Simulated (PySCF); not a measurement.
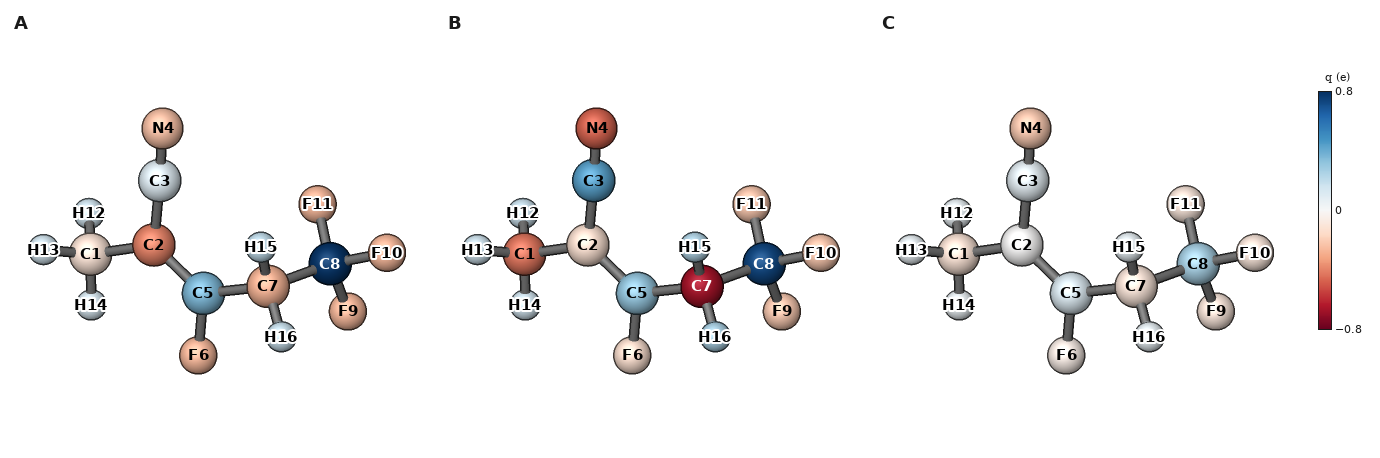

Atomic charges of one calculation by 3 schemes, on one colour scale. Computed geometry: GFN2-xTB optimisation. No frequency run is at hand to confirm it as a minimum. Computed with PBE0/pcSseg-1 (PySCF 2.14.0).

> The schemes are ESP-fitted, Hirshfeld, Mulliken. Which panel shows which?

A Mulliken, B ESP-fitted, C Hirshfeld.

List the charges (e), one line for each set of equivalent atoms.

```tsv
atom	Mulliken	ESP-fitted	Hirshfeld
C1	−0.11	−0.43	−0.11
C2	−0.40	−0.12	0.00
C3	0.10	0.43	0.08
N4	−0.23	−0.47	−0.21
C5	0.36	0.31	0.11
F6	−0.26	−0.13	−0.06
C7	−0.27	−0.67	−0.10
C8	0.79	0.74	0.26
F9	−0.26	−0.21	−0.09
F10	−0.26	−0.21	−0.09
F11	−0.26	−0.21	−0.09
H12	0.15	0.17	0.06
H13	0.15	0.16	0.06
H14	0.13	0.16	0.05
H15	0.20	0.24	0.06
H16	0.18	0.25	0.07
```

The PBE0/pcSseg-1 NMR shielding run behind this (16 atoms in its input) took 50 s of wall time on one thread of Intel Xeon Platinum 8375C, with a peak memory of 0.95 GiB. The host was shared, so the time is rough.
